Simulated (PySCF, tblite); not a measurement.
# CH2S: changes of charge

Aim: compute the changes of charge of CH2S (`C=S`).

Computed with tblite 0.8.0 and PySCF 2.14.0 and routines of our own; the level stands in each step. Atoms count from 0.

## 1. The system as given

4 atoms, charge 0, multiplicity 1; geometry from: start built from the parent or by distance geometry.

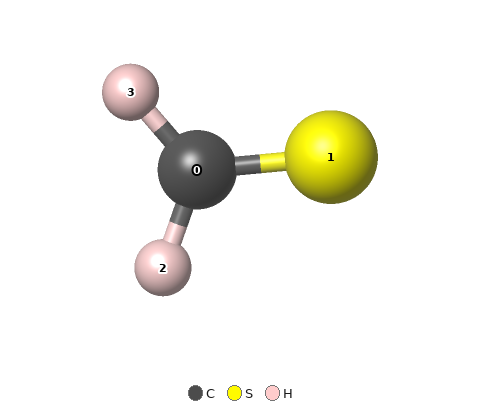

The starting geometry (carbon dark grey, sulfur yellow, hydrogen pink).

## 2. Relaxing the molecule with GFN2-xTB

Job settings and geometry (Å):

```
{"job": {"kind": "relax", "xc": "GFN2-xTB", "basis": "xTB"}, "charge": 0, "multiplicity": 1}
C     -0.073000    -0.012900    -0.190700
S      1.289300    -0.142200    -0.550500
H     -0.576000     0.870300    -0.603000
H     -0.619800    -0.705600     0.426800
```

Launch:

```
$ OMP_NUM_THREADS=1 python redox_run.py task.json out
```

The driver reads the jobs from task.json and runs them one after another.

Standard output:

```text
step      E/eV     max force
  0    -171.49166   15.858
  1    -172.04766    7.131
  2    -172.57485    3.818
  3    -172.70590    2.273
  4    -172.75835    0.528
  5    -172.76791    0.430
  6    -172.78517    0.376
  7    -172.78751    0.185
  8    -172.78807    0.048
  9    -172.78813    0.024
 10    -172.78816    0.021
 11    -172.78818    0.019
 12    -172.78819    0.013
 13    -172.78820    0.005
```

The steps of the relaxation:

| step | energy from step 0 (eV) | largest force (eV/Å) |
| --- | --- | --- |
| 0 | 0.0000 | 15.8576 |
| 1 | -0.5560 | 7.1315 |
| 2 | -1.0832 | 3.8176 |
| 3 | -1.2142 | 2.2726 |
| 4 | -1.2667 | 0.5277 |
| 5 | -1.2763 | 0.4299 |
| 6 | -1.2935 | 0.3763 |
| 7 | -1.2959 | 0.1847 |
| 8 | -1.2964 | 0.0480 |
| 9 | -1.2965 | 0.0239 |
| 10 | -1.2965 | 0.0209 |
| 11 | -1.2965 | 0.0190 |
| 12 | -1.2965 | 0.0134 |
| 13 | -1.2965 | 0.0047 |

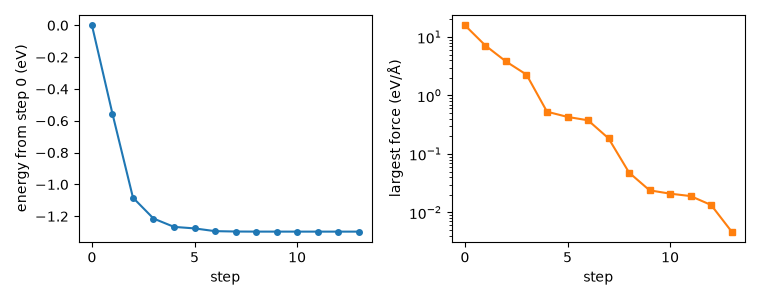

Energy and force, step by step.

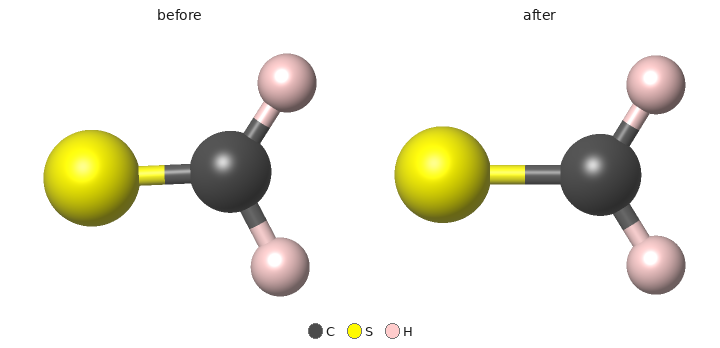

Before and after, at one scale.

Close pairs (by a distance rule), those that changed most:

| bond | before (Å) | after (Å) | change (Å) |
| --- | --- | --- | --- |
| C0–S1 | 1.415 | 1.605 | +0.190 |
| C0–H2 | 1.097 | 1.082 | -0.015 |
| C0–H3 | 1.077 | 1.082 | +0.005 |

The next job starts from the end point, and lists it.

## 3. Vibrational analysis with GFN2-xTB

Job settings and geometry (Å):

```
{"job": {"kind": "ir", "xc": "GFN2-xTB", "basis": "xTB"}, "charge": 0, "multiplicity": 1}
C     -0.108700     0.017755    -0.202577
S      1.440677    -0.191120    -0.566897
H     -0.667832     0.868240    -0.570629
H     -0.643676    -0.685329     0.422754
```

Standard output:

```text
mode    cm-1     km/mol
  1     889.6     10.54
  2     958.0      0.06
  3    1116.6      0.29
  4    1403.2      8.46
  5    3017.0      8.03
  6    3030.8      6.72
ZPE 62.296  H(298)-E 72.554  G(298)-E 3.674 kJ/mol  S 231.02 J/(mol K)
```

The strongest bands and the atoms that carry them (share of the mass-weighted mode):

| cm⁻¹ | km/mol | atoms |
| --- | --- | --- |
| 890 | 10.5 | H2 38 %, H3 38 %, C0 23 % |
| 958 | 0.1 | H2 41 %, H3 41 %, C0 16 % |
| 1117 | 0.3 | C0 54 %, S1 30 % |
| 1403 | 8.5 | H3 42 %, H2 42 %, C0 16 % |
| 3017 | 8.0 | H3 51 %, H2 46 % |
| 3031 | 6.7 | H2 47 %, H3 42 %, C0 10 % |

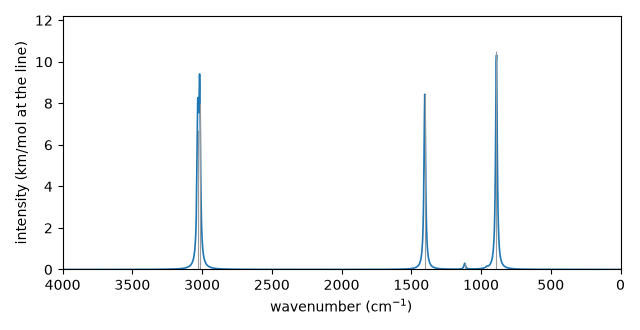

The infrared spectrum from these modes, unscaled. Lines are broadened to a width of 14 cm⁻¹ (Lorentzian).

## 4. Relaxing the molecule at PBE0-D3(BJ)/ma-def2-SVP

Job settings and geometry (Å):

```
{"job": {"xc": "PBE0", "basis": "ma-def2-SVP", "d3": "d3bj", "grid": 1, "kind": "geom"}, "charge": 0, "multiplicity": 1}
C     -0.108700     0.017755    -0.202577
S      1.440677    -0.191120    -0.566897
H     -0.667832     0.868240    -0.570629
H     -0.643676    -0.685329     0.422754
```

Standard output:

```text
step   0  E = -437.12140345  max force = 0.010578
step   1  E = -437.12186240  max force = 0.002462
step   2  E = -437.12186851  max force = 0.000054
optimisation converged
```

Wall time 1.5 s (1 thread of Arm Neoverse V1, shared host).

Relaxation path:

| step | energy from step 0 (eV) | largest force component (eV/Å) |
| --- | --- | --- |
| 0 | 0.0000 | 0.5439 |
| 1 | -0.0125 | 0.1266 |
| 2 | -0.0127 | 0.0028 |

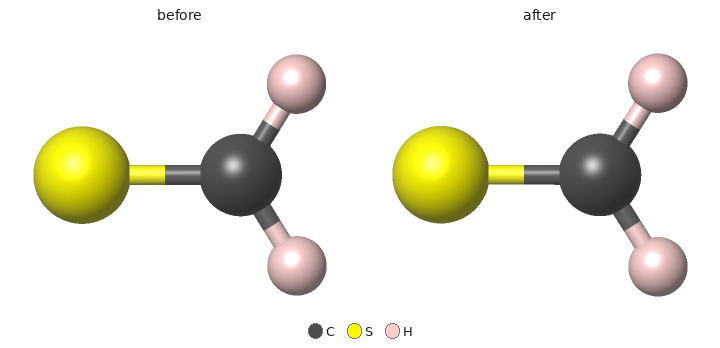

The geometry before (left) and after (right).

Close pairs (by a distance rule), those that changed most:

| bond | before (Å) | after (Å) | change (Å) |
| --- | --- | --- | --- |
| C0–H2 | 1.082 | 1.101 | +0.018 |
| C0–H3 | 1.082 | 1.101 | +0.018 |
| C0–S1 | 1.605 | 1.609 | +0.003 |

The end geometry stands in the next job.

| at the end point | value |
| --- | --- |
| point group (found at 0.08 Å tolerance) | C2v |
| rotational constants (GHz, main isotopes) | 288.9, 17.720, 16.696 |
| dipole moment (D) | 1.85 |

## 5. Harmonic vibrations (CH2S): PBE0-D3(BJ)/ma-def2-SVP

Job settings and geometry (Å):

```
{"job": {"xc": "PBE0", "basis": "ma-def2-SVP", "d3": "d3bj", "grid": 2, "kind": "hessian"}, "charge": 0, "multiplicity": 1}
C     -0.100015     0.016859    -0.204688
S      1.452509    -0.195374    -0.568340
H     -0.676394     0.878825    -0.573974
H     -0.655269    -0.690387     0.430193
```

Standard output:

```text
coarse grid: 3952 points
cycle   1  E = -437.0689082587  dE =  6.673e-02  |g| = 1.717e-01  |ddm| = 2.096e+00
cycle   2  E = -437.0427405152  dE =  2.617e-02  |g| = 3.488e-01  |ddm| = 6.577e-01
cycle   3  E = -437.0803208172  dE = -3.758e-02  |g| = 3.177e-02  |ddm| = 3.934e-01
cycle   4  E = -437.0805918158  dE = -2.710e-04  |g| = 1.227e-02  |ddm| = 5.092e-02
cycle   5  E = -437.0806334776  dE = -4.166e-05  |g| = 6.788e-04  |ddm| = 1.437e-02
cycle   6  E = -437.0806335821  dE = -1.045e-07  |g| = 3.735e-04  |ddm| = 1.458e-03
final grid: 33704 points
cycle   7  E = -437.1218626986  dE =  4.052e-06  |g| = 7.465e-03  |ddm| = 1.744e-02
cycle   8  E = -437.1218090466  dE =  5.365e-05  |g| = 1.526e-02  |ddm| = 2.194e-02
cycle   9  E = -437.1218785433  dE = -6.950e-05  |g| = 3.816e-04  |ddm| = 1.586e-02
cycle  10  E = -437.1218785966  dE = -5.330e-08  |g| = 4.380e-05  |ddm| = 6.413e-04
cycle  11  E = -437.1218785971  dE = -4.671e-10  |g| = 1.999e-05  |ddm| = 6.410e-05
cycle  12  E = -437.1218785972  dE = -1.332e-10  |g| = 3.933e-06  |ddm| = 3.483e-05
cycle  13  E = -437.1218785972  dE = -3.865e-12  |g| = 5.565e-07  |ddm| = 5.996e-06
converged SCF energy = -437.1218785972

mode    cm-1
  1     996.4
  2    1023.7
  3    1116.5
  4    1474.9
  5    3089.3
  6    3191.3
ZPE 65.149  H(298)-E 75.327  G(298)-E 6.501 kJ/mol  S 230.84 J/(mol K)
```

Run time: 6 s. Hardware: 1 thread of Arm Neoverse V1, shared host; peak memory 0.57 GiB.

Zero-point energy 65.15 kJ/mol (xTB gave 62.30).

## 6. Single point (CH₂S): B3LYP-D3(BJ)/ma-def2-TZVP

Geometry: PBE0-D3(BJ)/ma-def2-SVP.

Job settings and geometry (Å):

```
{"job": {"kind": "sp", "xc": "B3LYP", "basis": "ma-def2-TZVP", "d3": "d3bj", "grid": 2}, "charge": 0, "multiplicity": 1}
C     -0.100015     0.016859    -0.204688
S      1.452509    -0.195374    -0.568340
H     -0.676394     0.878825    -0.573974
H     -0.655269    -0.690387     0.430193
```

Standard output:

```text
coarse grid: 3952 points
cycle   1  E = -437.5055326749  dE =  6.999e-02  |g| = 1.813e-01  |ddm| = 1.453e+00
cycle   2  E = -437.4902120888  dE =  1.532e-02  |g| = 2.967e-01  |ddm| = 5.416e-01
cycle   3  E = -437.5159152882  dE = -2.570e-02  |g| = 7.492e-02  |ddm| = 3.152e-01
cycle   4  E = -437.5172013707  dE = -1.286e-03  |g| = 2.665e-02  |ddm| = 6.082e-02
cycle   5  E = -437.5173877565  dE = -1.864e-04  |g| = 1.497e-03  |ddm| = 1.917e-02
cycle   6  E = -437.5173884094  dE = -6.528e-07  |g| = 4.648e-04  |ddm| = 1.851e-03
final grid: 33704 points
cycle   7  E = -437.5140684915  dE = -6.325e-06  |g| = 3.994e-03  |ddm| = 1.211e-02
cycle   8  E = -437.5140542561  dE =  1.424e-05  |g| = 8.111e-03  |ddm| = 6.792e-03
cycle   9  E = -437.5140719699  dE = -1.771e-05  |g| = 7.419e-04  |ddm| = 5.877e-03
cycle  10  E = -437.5140721616  dE = -1.917e-07  |g| = 1.429e-04  |ddm| = 9.650e-04
cycle  11  E = -437.5140721659  dE = -4.227e-09  |g| = 2.792e-05  |ddm| = 1.381e-04
converged SCF energy = -437.5140721659
```

It took 0.75 s on 1 thread of Arm Neoverse V1, shared host.

## 7. Single point (CH₂S+ (doublet)): B3LYP-D3(BJ)/ma-def2-TZVP

Geometry: PBE0-D3(BJ)/ma-def2-SVP, that of another charge or spin state.

Job settings and geometry (Å):

```
{"job": {"kind": "sp", "xc": "B3LYP", "basis": "ma-def2-TZVP", "d3": "d3bj", "grid": 2}, "charge": 1, "multiplicity": 2}
C     -0.100015     0.016859    -0.204688
S      1.452509    -0.195374    -0.568340
H     -0.676394     0.878825    -0.573974
H     -0.655269    -0.690387     0.430193
```

Standard output:

```text
final grid: 33704 points
cycle   1  E = -437.1109534161  dE =  1.576e-02  |g| = 3.280e-01  |ddm| = 5.707e-01
cycle   2  E = -436.9209907440  dE =  1.900e-01  |g| = 6.558e-01  |ddm| = 7.353e-01
cycle   3  E = -437.1677111696  dE = -2.467e-01  |g| = 8.834e-02  |ddm| = 4.912e-01
cycle   4  E = -437.1715509226  dE = -3.840e-03  |g| = 1.432e-02  |ddm| = 6.758e-02
cycle   5  E = -437.1716948433  dE = -1.439e-04  |g| = 3.608e-03  |ddm| = 1.339e-02
cycle   6  E = -437.1717116903  dE = -1.685e-05  |g| = 1.384e-03  |ddm| = 4.490e-03
cycle   7  E = -437.1717218224  dE = -1.013e-05  |g| = 7.762e-04  |ddm| = 4.725e-03
cycle   8  E = -437.1717263135  dE = -4.491e-06  |g| = 2.719e-04  |ddm| = 4.423e-03
cycle   9  E = -437.1717267747  dE = -4.612e-07  |g| = 4.403e-05  |ddm| = 1.727e-03
cycle  10  E = -437.1717267792  dE = -4.548e-09  |g| = 1.700e-05  |ddm| = 1.513e-04
converged SCF energy = -437.1717267792
```

Wall time 1.6 s (1 thread of Arm Neoverse V1, shared host).

## 8. Relaxing the molecule with GFN2-xTB

This step treats CH₂S+ (doublet), labelled `C=[S+]` (the label fixes atoms and charge, not where charge and spin sit).

Job settings and geometry (Å):

```
{"job": {"kind": "relax", "xc": "GFN2-xTB", "basis": "xTB"}, "charge": 1, "multiplicity": 2}
C     -0.083800     0.010700    -0.210000
S      1.441800    -0.186700    -0.591400
H     -0.658900     0.871200    -0.570800
H     -0.657800    -0.675800     0.409600
```

Standard output:

```text
step      E/eV     max force
  0    -158.94027    0.320
  1    -158.94135    0.088
  2    -158.94160    0.069
  3    -158.94196    0.078
  4    -158.94224    0.070
  5    -158.94237    0.039
  6    -158.94241    0.015
  7    -158.94242    0.014
  8    -158.94243    0.010
  9    -158.94243    0.009
```

Step by step:

| step | energy from step 0 (eV) | largest force (eV/Å) |
| --- | --- | --- |
| 0 | 0.0000 | 0.3197 |
| 1 | -0.0011 | 0.0875 |
| 2 | -0.0013 | 0.0687 |
| 3 | -0.0017 | 0.0780 |
| 4 | -0.0020 | 0.0703 |
| 5 | -0.0021 | 0.0385 |
| 6 | -0.0021 | 0.0154 |
| 7 | -0.0022 | 0.0141 |
| 8 | -0.0022 | 0.0103 |
| 9 | -0.0022 | 0.0086 |

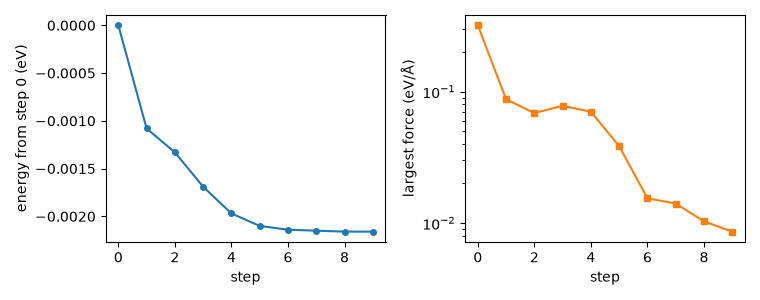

Energy and largest force along the relaxation.

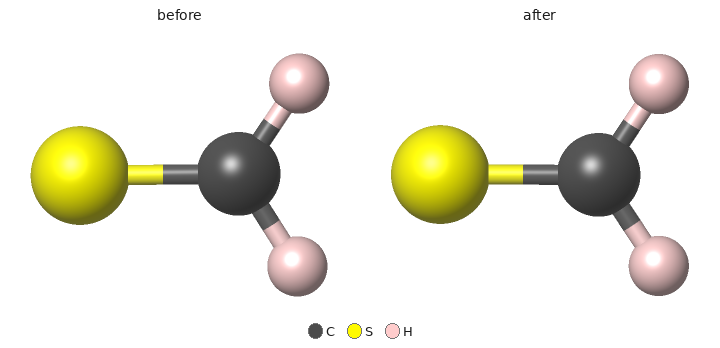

Before and after, at one scale.

Distances of close pairs at the start and the end, largest changes first:

| bond | before (Å) | after (Å) | change (Å) |
| --- | --- | --- | --- |
| C0–S1 | 1.585 | 1.581 | -0.004 |
| C0–H2 | 1.096 | 1.092 | -0.004 |
| C0–H3 | 1.088 | 1.092 | +0.003 |

The next job starts from the end point, and lists it.

## 9. Harmonic vibrations with GFN2-xTB

Job settings and geometry (Å):

```
{"job": {"kind": "ir", "xc": "GFN2-xTB", "basis": "xTB"}, "charge": 1, "multiplicity": 2}
C     -0.080663     0.017383    -0.218697
S      1.442028    -0.194836    -0.585334
H     -0.668981     0.869363    -0.565042
H     -0.651084    -0.672442     0.406555
```

Standard output:

```text
mode    cm-1     km/mol
  1     740.2     14.67
  2     879.6     76.50
  3    1134.1      0.39
  4    1268.0     74.64
  5    2926.8    120.18
  6    2932.5    157.39
ZPE 59.103  H(298)-E 69.519  G(298)-E -1.207 kJ/mol  S 237.21 J/(mol K)
```

The strongest bands and the atoms that carry them (share of the mass-weighted mode):

| cm⁻¹ | km/mol | atoms |
| --- | --- | --- |
| 740 | 14.7 | H2 40 %, H3 40 %, C0 17 % |
| 880 | 76.5 | H3 38 %, H2 38 %, C0 24 % |
| 1134 | 0.4 | C0 37 %, S1 27 %, H2 18 %, H3 18 % |
| 1268 | 74.6 | C0 33 %, H3 32 %, H2 32 % |
| 2927 | 120.2 | H3 54 %, H2 36 % |
| 2932 | 157.4 | H2 57 %, H3 39 % |

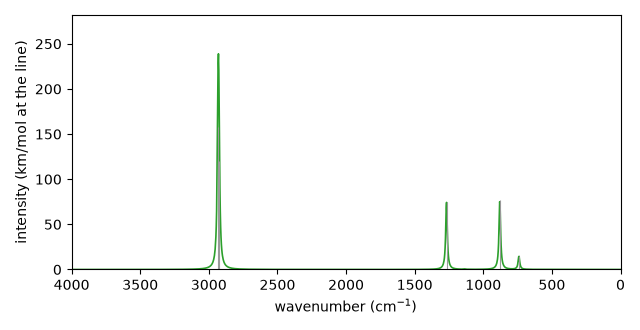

The infrared spectrum from these modes, unscaled. Lines are broadened to a width of 14 cm⁻¹ (Lorentzian).

## 10. Optimising the geometry at PBE0-D3(BJ)/ma-def2-SVP

This step treats CH₂S+ (doublet), labelled `C=[S+]` (the label fixes atoms and charge, not where charge and spin sit).

Job settings and geometry (Å):

```
{"job": {"xc": "PBE0", "basis": "ma-def2-SVP", "d3": "d3bj", "grid": 1, "kind": "geom"}, "charge": 1, "multiplicity": 2}
C     -0.080663     0.017383    -0.218697
S      1.442028    -0.194836    -0.585334
H     -0.668981     0.869363    -0.565042
H     -0.651084    -0.672442     0.406555
```

Standard output:

```text
step   0  E = -436.77745985  max force = 0.010973
step   1  E = -436.77828567  max force = 0.001227
step   2  E = -436.77829164  max force = 0.000053
optimisation converged
```

Wall time 2 s (1 thread of Arm Neoverse V1, shared host).

The steps of the relaxation:

| step | energy from step 0 (eV) | largest force component (eV/Å) |
| --- | --- | --- |
| 0 | 0.0000 | 0.5643 |
| 1 | -0.0225 | 0.0631 |
| 2 | -0.0226 | 0.0027 |

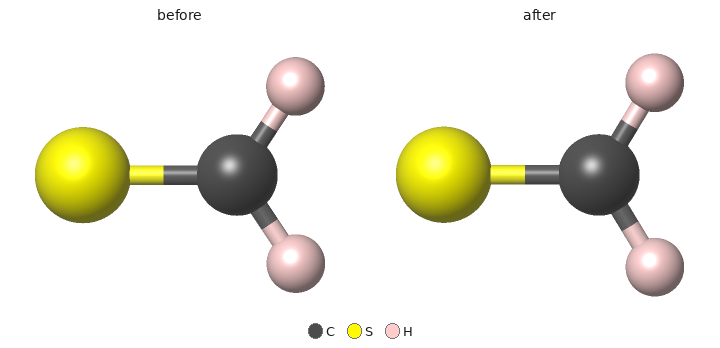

The geometry before (left) and after (right).

Distances of close pairs at the start and the end, largest changes first:

| bond | before (Å) | after (Å) | change (Å) |
| --- | --- | --- | --- |
| C0–H2 | 1.092 | 1.108 | +0.016 |
| C0–H3 | 1.092 | 1.108 | +0.016 |
| C0–S1 | 1.581 | 1.591 | +0.010 |

The final coordinates are the input of the step that follows.

| at the end point | value |
| --- | --- |
| point group (found at 0.08 Å tolerance) | C2v |
| rotational constants (GHz, main isotopes) | 278.8, 18.154, 17.044 |
| ⟨S²⟩ | 0.765 |

## 11. Harmonic vibrations (CH2S+ (doublet), C=[S+]): PBE0-D3(BJ)/ma-def2-SVP

Job settings and geometry (Å):

```
{"job": {"xc": "PBE0", "basis": "ma-def2-SVP", "d3": "d3bj", "grid": 2, "kind": "hessian"}, "charge": 1, "multiplicity": 2}
C     -0.096911     0.020015    -0.215231
S      1.435413    -0.196691    -0.582557
H     -0.656990     0.900159    -0.588337
H     -0.640692    -0.704132     0.423129
```

Standard output:

```text
coarse grid: 3952 points
cycle   1  E = -436.7148839538  dE =  4.396e-01  |g| = 1.555e-01  |ddm| = 1.513e+00
cycle   2  E = -436.7309960321  dE = -1.611e-02  |g| = 9.959e-02  |ddm| = 3.793e-01
cycle   3  E = -436.7356626789  dE = -4.667e-03  |g| = 4.406e-02  |ddm| = 1.367e-01
cycle   4  E = -436.7365219647  dE = -8.593e-04  |g| = 2.374e-02  |ddm| = 6.562e-02
cycle   5  E = -436.7369268062  dE = -4.048e-04  |g| = 4.125e-03  |ddm| = 3.255e-02
cycle   6  E = -436.7369738596  dE = -4.705e-05  |g| = 2.060e-03  |ddm| = 1.124e-02
cycle   7  E = -436.7369992246  dE = -2.537e-05  |g| = 1.230e-03  |ddm| = 1.018e-02
cycle   8  E = -436.7370125169  dE = -1.329e-05  |g| = 3.490e-04  |ddm| = 1.149e-02
cycle   9  E = -436.7370132942  dE = -7.773e-07  |g| = 8.745e-05  |ddm| = 3.053e-03
final grid: 33704 points
cycle  10  E = -436.7782860163  dE =  2.131e-06  |g| = 4.709e-03  |ddm| = 1.201e-02
cycle  11  E = -436.7782482646  dE =  3.775e-05  |g| = 9.170e-03  |ddm| = 1.344e-02
cycle  12  E = -436.7782989301  dE = -5.067e-05  |g| = 1.836e-04  |ddm| = 9.257e-03
cycle  13  E = -436.7782989692  dE = -3.912e-08  |g| = 6.542e-05  |ddm| = 3.174e-04
cycle  14  E = -436.7782989852  dE = -1.600e-08  |g| = 4.209e-05  |ddm| = 2.184e-04
cycle  15  E = -436.7782989960  dE = -1.080e-08  |g| = 2.122e-05  |ddm| = 2.433e-04
cycle  16  E = -436.7782989994  dE = -3.397e-09  |g| = 5.056e-06  |ddm| = 1.878e-04
cycle  17  E = -436.7782989996  dE = -1.412e-10  |g| = 8.630e-07  |ddm| = 4.187e-05
cycle  18  E = -436.7782989996  dE = -2.387e-12  |g| = 2.293e-07  |ddm| = 4.210e-06
converged SCF energy = -436.7782989996

mode    cm-1
  1     771.1
  2     996.1
  3    1091.5
  4    1348.2
  5    3044.1
  6    3159.8
ZPE 62.270  H(298)-E 72.605  G(298)-E 1.869 kJ/mol  S 237.25 J/(mol K)
```

Run time: 12 s. Hardware: 1 thread of Arm Neoverse V1, shared host; peak memory 0.61 GiB.

Zero-point energy 62.27 kJ/mol (xTB gave 59.10).

## 12. Single point (CH₂S): B3LYP-D3(BJ)/ma-def2-TZVP

Geometry: PBE0-D3(BJ)/ma-def2-SVP, that of another charge or spin state.

Job settings and geometry (Å):

```
{"job": {"kind": "sp", "xc": "B3LYP", "basis": "ma-def2-TZVP", "d3": "d3bj", "grid": 2}, "charge": 0, "multiplicity": 1}
C     -0.096911     0.020015    -0.215231
S      1.435413    -0.196691    -0.582557
H     -0.656990     0.900159    -0.588337
H     -0.640692    -0.704132     0.423129
```

Standard output:

```text
coarse grid: 3952 points
cycle   1  E = -437.5050994973  dE =  8.845e-02  |g| = 1.824e-01  |ddm| = 1.460e+00
cycle   2  E = -437.4937437793  dE =  1.136e-02  |g| = 2.743e-01  |ddm| = 5.355e-01
cycle   3  E = -437.5152712068  dE = -2.153e-02  |g| = 7.814e-02  |ddm| = 3.106e-01
cycle   4  E = -437.5166640426  dE = -1.393e-03  |g| = 2.742e-02  |ddm| = 6.151e-02
cycle   5  E = -437.5168631867  dE = -1.991e-04  |g| = 1.508e-03  |ddm| = 1.993e-02
cycle   6  E = -437.5168638834  dE = -6.967e-07  |g| = 4.193e-04  |ddm| = 1.854e-03
final grid: 33704 points
cycle   7  E = -437.5134453978  dE = -5.975e-06  |g| = 3.817e-03  |ddm| = 1.143e-02
cycle   8  E = -437.5134331468  dE =  1.225e-05  |g| = 7.590e-03  |ddm| = 6.384e-03
cycle   9  E = -437.5134485449  dE = -1.540e-05  |g| = 6.796e-04  |ddm| = 5.505e-03
cycle  10  E = -437.5134487044  dE = -1.595e-07  |g| = 1.366e-04  |ddm| = 9.054e-04
cycle  11  E = -437.5134487084  dE = -4.023e-09  |g| = 2.558e-05  |ddm| = 1.387e-04
converged SCF energy = -437.5134487084
```

It took 0.69 s on 1 thread of Arm Neoverse V1, shared host.

[end of part 1 of 4]
